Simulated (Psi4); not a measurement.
Run report: AlHIF, property calculation

- system: AlHIF, SMILES [F][AlH][I]
- method: SVWN-RPA/def2-TZVP, RKS, core potentials def2 (Psi4 1.11)

The geometry comes from this level: GFN2-xTB.

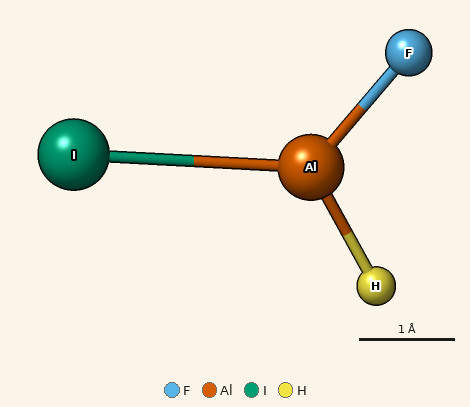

**Figure 1.** The input geometry (ball-and-stick view, seen at a tilt). Sticks mark near contacts. Bond lengths as drawn: Al–F 1.64 Å, Al–H 1.51 Å and Al–I 2.50 Å.

### Input (calc.py)
```python
import psi4

psi4.set_memory(1600000000)
psi4.set_num_threads(1)
psi4.set_output_file('alfhi.out', False)

with open('alfhi.xyz') as f:
    atoms = ''.join(f.readlines()[2:])
molecule = psi4.geometry('0 1\n' + atoms + 'symmetry c1')

psi4.set_options({
    'reference': 'rks',
    'scf_type': 'pk',
    'dft_radial_points': 99,
    'dft_spherical_points': 974,
    'screening': 'schwarz',
    'dft_radial_scheme': 'multiexp',
})

e_tot, wfn = psi4.energy('svwn/def2-TZVP', return_wfn=True)
psi4.oeprop(wfn, 'NO_OCCUPATIONS', 'QUADRUPOLE', 'WIBERG_LOWDIN_INDICES', 'ESP_AT_NUCLEI', 'LOWDIN_CHARGES', title='SVWN')
print('E =', round(e_tot, 9))
```

### File alfhi.xyz
```
4
AlFHI
F     -1.388360    -0.141670     1.059270
Al    -0.178860     0.077210    -0.029190
I      2.142140    -0.834340     0.197770
H     -0.574920     0.898800    -1.227850
```

Run on 1 thread of AMD EPYC (Zen 5), 24 GiB of memory available, shared host.

Run as:
```bash
python calc.py
```

### Log
```
Psi4 1.11 release

   => Loading Basis Set <=

    Name: DEF2-TZVP
    Role: ORBITAL
    Keyword: BASIS

    !!!  WARNING: ECP capability is in beta. Please check occupations closely.  !!!

         ---------------------------------------------------------
                                   SCF
                              RKS Reference
                        1 Threads,   1525 MiB Core
         ---------------------------------------------------------

  ==> Geometry <==

    Molecular point group: c1
    Full point group: C1

    Geometry (in Angstrom), charge = 0, multiplicity = 1:

       Center              X                  Y                   Z               Mass
    ------------   -----------------  -----------------  -----------------  -----------------
         F           -2.768899968719     0.465510078692     0.810855883350    18.998403162730
         AL          -1.559399968719     0.684390078692    -0.277604116650    26.981538530000
         I            0.761600031281    -0.227159921308    -0.050644116650   126.904471900000
         H           -1.955459968719     1.505980078692    -1.476264116650     1.007825032230

  Running in c1 symmetry.

  Rotational constants: A =      0.95170  B =      0.05374  C =      0.05087 [cm^-1]
  Rotational constants: A =  28531.37422  B =   1611.02684  C =   1524.92198 [MHz]
  Nuclear repulsion =  148.705347366769132

  Charge       = 0
  Multiplicity = 1
  Electrons    = 48
  Nalpha       = 24
  Nbeta        = 24

  ==> Algorithm <==

  SCF Algorithm Type is PK.
  DIIS enabled.
  MOM disabled.
  Fractional occupation disabled.
  Guess Type is SAD.
  Energy threshold   = 1.00e-06
  Density threshold  = 1.00e-06
  Integral threshold = 1.00e-12

  ==> Primary Basis <==

  Basis Set: DEF2-TZVP
    Blend: DEF2-TZVP
    Number of shells: 44
    Number of basis functions: 124
    Number of Cartesian functions: 143
    Spherical Harmonics?: true
    Max angular momentum: 3

  Core potential: DEF2-TZVP
    Number of shells: 4
    Number of ECP primitives: 29
    Number of ECP core electrons: 28
    Max angular momentum: 3

  ==> DFT Potential <==

   => LibXC <=

    Version 7.1.2

   => Composite Functional: SVWN <=

    Slater exchange
    Vosko, Wilk & Nusair (VWN5_RPA)

    Deriv               =              1
    GGA                 =          FALSE
    Meta                =          FALSE

    Exchange Hybrid     =          FALSE
    MP2 Hybrid          =          FALSE

   => Exchange Functionals <=

    1.0000         XC_LDA_X

   => Correlation Functionals <=

    1.0000   XC_LDA_C_VWN_RPA

   => LibXC Density Thresholds  <==

    XC_LDA_C_VWN_RPA:  1.00E-15
    XC_LDA_X:  1.00E-15

   => Molecular Quadrature <=

    Radial Scheme          =       MULTIEXP
    Pruning Scheme         =           NONE
    Nuclear Scheme         =       TREUTLER

    Blocking Scheme        =         OCTREE
    BS radius alpha        =              1
    Pruning alpha          =              1
    Radial Points          =             99
    Spherical Points       =            974
    Total Points           =         383898
    Total Blocks           =           2750
    Max Points             =            256
    Max Functions          =            122
    Weights Tolerance      =       1.00E-15

  ==> Integral Setup <==

  Using in-core PK algorithm.
   Calculation information:
      Number of atoms:                   4
      Number of AO shells:              44
      Number of primitives:             84
      Number of atomic orbitals:       143
      Number of basis functions:       124

      Integral cutoff                 1.00e-12
      Number of threads:                 1

  Performing in-core PK
  Using 60070250 doubles for integral storage.
  We computed 395630 shell quartets total.
  Whereas there are 490545 unique shell quartets.

  ==> DiskJK: Disk-Based J/K Matrices <==

    J tasked:                  Yes
    K tasked:                   No
    wK tasked:                  No
    Memory [MiB]:             1029
    Schwarz Cutoff:          1E-12

  Cached 33.3% of DFT collocation blocks in 0.084 [GiB].

  Minimum eigenvalue in the overlap matrix is 4.5311278688E-03.
  Reciprocal condition number of the overlap matrix is 1.0339043836E-03.
    Using symmetric orthogonalization.

  ==> Pre-Iterations <==

  SCF Guess: Superposition of Atomic Densities via on-the-fly atomic UHF (no occupation information).

   -------------------------
    Irrep   Nso     Nmo
   -------------------------
     A        124     124
   -------------------------
    Total     124     124
   -------------------------

  ==> Iterations <==

                        Total Energy        Delta E     RMS |[F,P]|

   @RKS iter SAD:  -637.04238770485699   -6.37042e+02   0.00000e+00
   @RKS iter   1:  -639.19511997197355   -2.15273e+00   8.28439e-03 DIIS/ADIIS
   @RKS iter   2:  -638.40306483405675    7.92055e-01   1.35215e-02 DIIS/ADIIS
   @RKS iter   3:  -639.56319209920809   -1.16013e+00   2.87465e-03 DIIS/ADIIS
   @RKS iter   4:  -639.61640903005707   -5.32169e-02   1.18727e-03 DIIS/ADIIS
   @RKS iter   5:  -639.62212758196165   -5.71855e-03   3.07184e-04 DIIS/ADIIS
   @RKS iter   6:  -639.62307296822621   -9.45386e-04   1.44149e-04 DIIS/ADIIS
   @RKS iter   7:  -639.62317127977633   -9.83116e-05   2.46951e-05 DIIS
   @RKS iter   8:  -639.62317835568979   -7.07591e-06   4.43555e-06 DIIS
   @RKS iter   9:  -639.62317844661970   -9.09299e-08   1.75820e-06 DIIS
   @RKS iter  10:  -639.62317846061092   -1.39912e-08   2.87053e-07 DIIS
  Energy and wave function converged.

  ==> Post-Iterations <==

   Electrons on quadrature grid:
      Ntotal   =   48.0000552215 ; deviation = 5.522e-05

    Orbital Energies [Eh]
    ---------------------

    Doubly Occupied:

       1A    -55.168462     2A    -24.096458     3A     -6.620257
       4A     -4.687759     5A     -4.682610     6A     -4.681464
       7A     -3.970436     8A     -2.604546     9A     -2.598176
      10A     -2.596314    11A     -1.835505    12A     -1.833794
      13A     -1.832892    14A     -1.828534    15A     -1.828493
      16A     -1.071142    17A     -0.673045    18A     -0.451048
      19A     -0.393506    20A     -0.393301    21A     -0.373679
      22A     -0.316014    23A     -0.284656    24A     -0.277830

    Virtual:

      25A     -0.106735    26A     -0.094043    27A     -0.029287
      28A      0.030655    29A      0.034898    30A      0.068008
      31A      0.087812    32A      0.095051    33A      0.100198
      34A      0.104475    35A      0.133906    36A      0.138472
      37A      0.167078    38A      0.176103    39A      0.199699
      40A      0.230320    41A      0.263817    42A      0.292651
      43A      0.306443    44A      0.314213    45A      0.333760
      46A      0.431399    47A      0.517287    48A      0.555673
      49A      0.567911    50A      0.590829    51A      0.599147
      52A      0.601910    53A      0.636566    54A      0.646497
      55A      0.671570    56A      0.697016    57A      0.728588
      58A      0.737914    59A      0.739647    60A      0.743493
      61A      0.783245    62A      0.784455    63A      0.790739
      64A      0.848928    65A      0.879265    66A      0.919843
      67A      0.957590    68A      0.982154    69A      1.002489
      70A      1.049227    71A      1.108272    72A      1.142445
      73A      1.270673    74A      1.274245    75A      1.279849
      76A      1.347193    77A      1.375491    78A      1.434986
      79A      1.689900    80A      1.795150    81A      1.824480
      82A      1.879598    83A      1.972632    84A      1.982510
      85A      2.108711    86A      2.147405    87A      2.251204
      88A      2.371099    89A      2.505892    90A      2.667422
      91A      2.912302    92A      2.912574    93A      2.927962
      94A      2.934389    95A      3.013795    96A      3.023783
      97A      3.082791    98A      3.120524    99A      3.263222
     100A      3.492865   101A      3.827665   102A      4.126188
     103A      6.704309   104A      6.710406   105A      6.720065
     106A      6.720722   107A      6.723234   108A      6.723897
     109A      6.725804   110A      7.191813   111A      8.134226
     112A      8.147414   113A      8.327990   114A      8.376346
     115A      8.466316   116A      8.909342   117A      9.106550
     118A      9.443275   119A     34.118735   120A     34.131556
     121A     34.233723   122A     42.371085   123A     56.558496
     124A    117.961742

    Final Occupation by Irrep:
              A
    DOCC [    24 ]
    NA   [    24 ]
    NB   [    24 ]

  @RKS Final Energy:  -639.62317846061092

   => Energetics <=

    Nuclear Repulsion Energy =            148.7053473667691321
    One-Electron Energy =               -1291.7020457520516175
    Two-Electron Energy =                 553.9387385544166591
    DFT Exchange-Correlation Energy =     -50.5652186297450328
    Empirical Dispersion Energy =           0.0000000000000000
    VV10 Nonlocal Energy =                  0.0000000000000000
    Total Energy =                       -639.6231784606109159

Computation Completed

Properties will be evaluated at   0.000000,   0.000000,   0.000000 [a0]

Properties computed using the SCF density matrix

 Multipole Moments:

 ------------------------------------------------------------------------------------
     Multipole            Electronic (a.u.)      Nuclear  (a.u.)        Total (a.u.)
 ------------------------------------------------------------------------------------

 L = 1.  Multiply by 2.5417464519 to convert [e a0] to [Debye]
 Dipole X            :         53.2794828          -53.1159656            0.1635173
 Dipole Y            :        -16.7138458           16.8443455            0.1304998
 Dipole Z            :         -2.1104712            1.7885925           -0.3218787
 Magnitude           :                                                    0.3838932

 ------------------------------------------------------------------------------------

	total time  =          8 seconds =       0.13 minutes

Properties will be evaluated at   0.000000,   0.000000,   0.000000 [a0]

Properties computed using the SVWN density matrix

 Electrostatic potentials at the nuclear coordinates:
 ---------------------------------------------
   Center     Electrostatic Potential (a.u.)
 ---------------------------------------------
    1  F           -26.509314469074
    2 AL           -44.448660798863
    3  I           -27.251681864274
    4  H            -1.078823781808
 ---------------------------------------------

 Multipole Moments:

 ------------------------------------------------------------------------------------
     Multipole            Electronic (a.u.)      Nuclear  (a.u.)        Total (a.u.)
 ------------------------------------------------------------------------------------

 L = 1.  Multiply by 2.5417464519 to convert [e a0] to [Debye]
 Dipole X            :         53.2794828          -53.1159656            0.1635173
 Dipole Y            :        -16.7138458           16.8443455            0.1304998
 Dipole Z            :         -2.1104712            1.7885925           -0.3218787
 Magnitude           :                                                    0.3838932

 L = 2.  Multiply by 1.3450342976 to convert [e a0^2] to [Debye ang]
 Quadrupole XX       :       -460.4039461          424.7368072          -35.6671389
 Quadrupole XY       :        117.0837037         -116.9332990            0.1504046
 Quadrupole XZ       :         47.5476988          -45.1970108            2.3506880
 Quadrupole YY       :        -73.1670681           41.4149979          -31.7520702
 Quadrupole YZ       :          4.4797517           -3.6007967            0.8789550
 Quadrupole ZZ       :        -66.8242537           32.7205756          -34.1036781
 Traceless XX        :       -260.2721901          258.4460136           -1.8261765
 Traceless YY        :        126.9646879         -124.8757957            2.0888922
 Traceless ZZ        :        133.3075022         -133.5702180           -0.2627157

 ------------------------------------------------------------------------------------
  Lowdin Charges: (a.u.)
   Center  Symbol    Alpha    Beta     Spin     Total
       1     F     4.49444  4.49444  0.00000  0.01113
       2    AL     6.57896  6.57896  0.00000 -0.15792
       3     I    12.37911 12.37911  0.00000  0.24177
       4     H     0.54749  0.54749  0.00000 -0.09499

  Total alpha = 24.00000, Total beta = 24.00000, Total charge = -0.00000

  Wiberg Bond Indices using Orthogonal Lowdin Orbitals:

  Irrep: 1 Size: 4 x 4

                 1                   2                   3                   4

    1     0.00000000000000     1.79668185411234     0.04461005527895     0.02871960710474
    2     1.79668185411234     0.00000000000000     1.94310470569825     0.94602185305038
    3     0.04461005527895     1.94310470569825     0.00000000000000     0.05022344660366
    4     0.02871960710474     0.94602185305038     0.05022344660366     0.00000000000000

  Atomic Valences:

 #  #
 Irrep: 1
      1:    1.870011516496041
      2:    4.685808412860973
      3:    2.037938207580861
      4:    1.024964906758777

  Natural Orbital Occupations:

  Total Occupations:
  HONO-2 :   22  A    2.000
  HONO-1 :   23  A    2.000
  HONO-0 :   24  A    2.000
  LUNO+0 :   25  A    0.000
  LUNO+1 :   26  A    0.000
  LUNO+2 :   27  A    0.000
  LUNO+3 :   28  A    0.000
```

### Standard output
```
E = -639.623178461
```

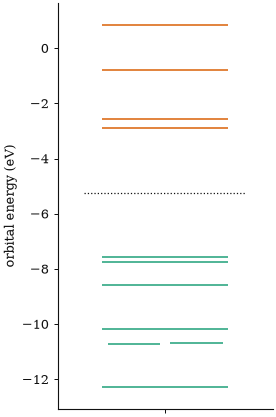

**Figure 2.** Orbital energies near the frontier; the dotted line parts filled from empty levels, and levels within 0.02 eV of each other stand side by side. Highest filled −7.56 eV, lowest empty −2.90 eV, 4.66 eV apart.

### Key numbers

- outcome: converged
- total energy: −639.623178 hartree
- basis functions: 124
- HOMO: −7.56 eV
- LUMO: −2.90 eV
- dipole moment: 0.98 D
- wall time: 9.3 s
- peak memory: 0.78 GiB

### Remarks

Settings chosen away from the usual ones: grid set to [99, 974]; screening set to schwarz; dft_radial_scheme set to multiexp.
